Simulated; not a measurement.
# FH$_{2}$NOSi (SMILES N=[Si](O)F): what the fields show

The calculation's input:

```
crystal:
  periodic: [false, false, false]
  atoms:
    - symbol: F
      position_ang: [1.564644, -1.273217, 0.302026]
    - symbol: N
      position_ang: [0.661382, 1.021961, 1.498254]
    - symbol: O
      position_ang: [-0.961606, -1.273883, 0.428044]
    - symbol: Si
      position_ang: [0.357492, -0.375328, 0.812699]
    - symbol: H
      position_ang: [-0.049844, 1.652057, 1.849849]
    - symbol: H
      position_ang: [-1.814131, -0.881266, 0.667500]
basis:
  gaussian:
    orbitals: def2-TZVPD
total_charge: 0
hamiltonian:
  xc: pbe0
output:
  forces: true
  orbitals: {seedname: orbitals}
```

Run with:

```sh
dft run input.yaml --threads 1 --pin off --max-ram 2610MiB --events-out events.jsonl --progress --plain --runs-dir runs
```

Geometry: B3LYP/6-31G*.

Theory: isolated molecule in a Gaussian basis; Kohn-Sham density functional theory, functional PBE0.

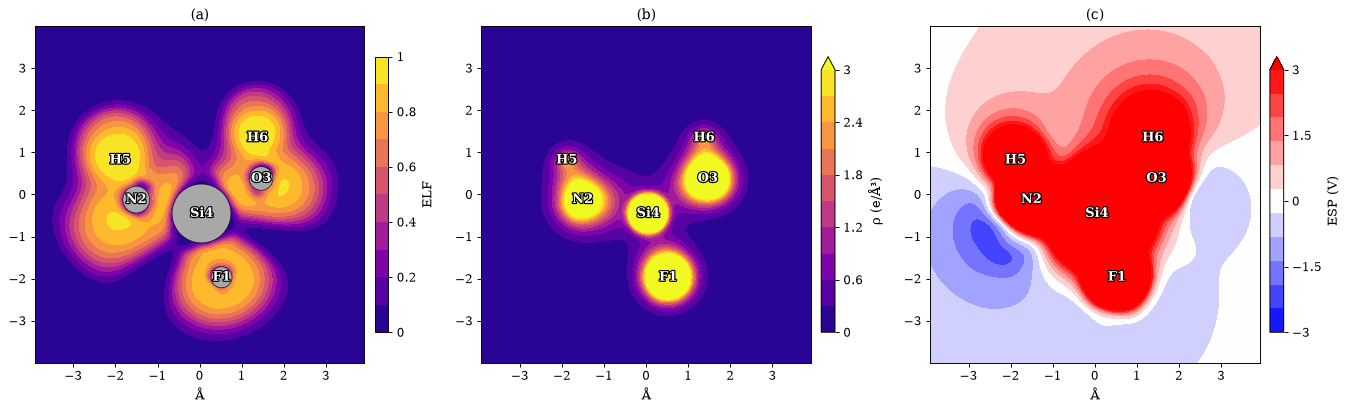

Figure 1. (a) electron localisation function; (b) electron density; (c) molecular electrostatic potential on the molecular plane. Grey discs cover the atomic cores in the ELF map.

Q: Interpret the plot.

A: The section cuts through F, N, O, Si and H sites.
Si–N (1.59 Å): ρ is about 1.4 e/Å³ halfway; the ELF peaks at about 0.85 between the atoms: a short, strongly polar bond.
Si–F (1.59 Å): ρ at the midpoint is about 1.2 e/Å³; the ELF peaks at about 0.85 in the valence shell of F, 0.6 Å from its nucleus, and is about 0.50 at the midpoint.
Si–O (1.64 Å): ρ is about 1.2 e/Å³ halfway; the ELF peaks at about 0.85 between the atoms (a polar covalent bond).
O–H (0.97 Å): ρ at the midpoint is about 3.7 e/Å³; the ELF climbs to about 1 towards the hydrogen, as it does in any bond to H; an ordinary covalent bond to hydrogen.
N–H (1.01 Å): the density is about 2.8 e/Å³ at the midpoint; the ELF climbs to about 1 towards the hydrogen; an ordinary covalent bond to hydrogen.
The ELF also peaks beside F1, N2 and O3, away from the bonds: lone-pair regions.
In this plane, outside the dense part of the molecule, the potential is most negative (−2.3 V) near N2.

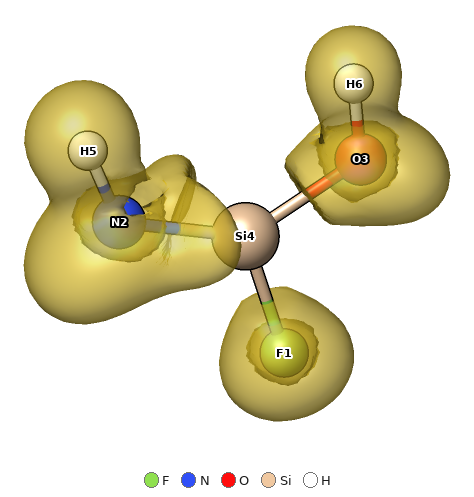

Figure 2. Isosurface of the ELF at 0.75 (yellow), seen at an oblique angle. Core shells and regions of very low density are left out.

Q: Where are the electrons localised?

A: At this value the surface marks out one region wrapped around F (its lone pairs, merged into a ring or cap), one joined region spread over several atoms (H, N, Si), in which their bonds and any lone pairs are merged and one joined region spread over several atoms (H, O), in which their bonds and any lone pairs are merged.

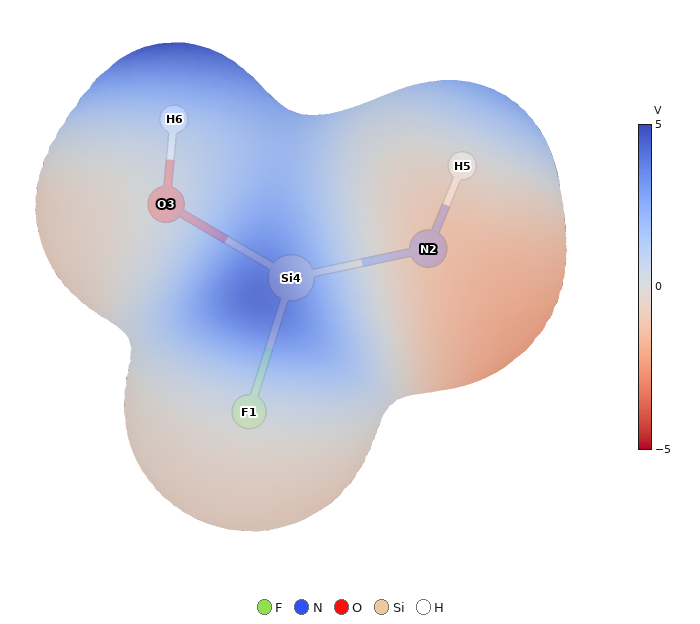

Figure 3. The electrostatic potential painted on the density surface at 0.004 e/bohr³, seen across its widest extent; red is negative and blue positive.

Q: Describe the electrostatic potential map.

A: The most negative region (about −2.1 V, or −48 kcal/mol for a unit charge) lies over N2, the most positive (about +4.6 V, or +106 kcal/mol for a unit charge) over H6. N2 is a likely acceptor of a hydrogen bond.

Q: What dipole moment does the calculation give?

A: Its dipole moment is 3.37 D.

Timing: the run behind this (6 atoms in its input) took 6.3 s of wall time on one thread of Arm Neoverse V1. The host was shared, so the time is rough. The program was a development build.
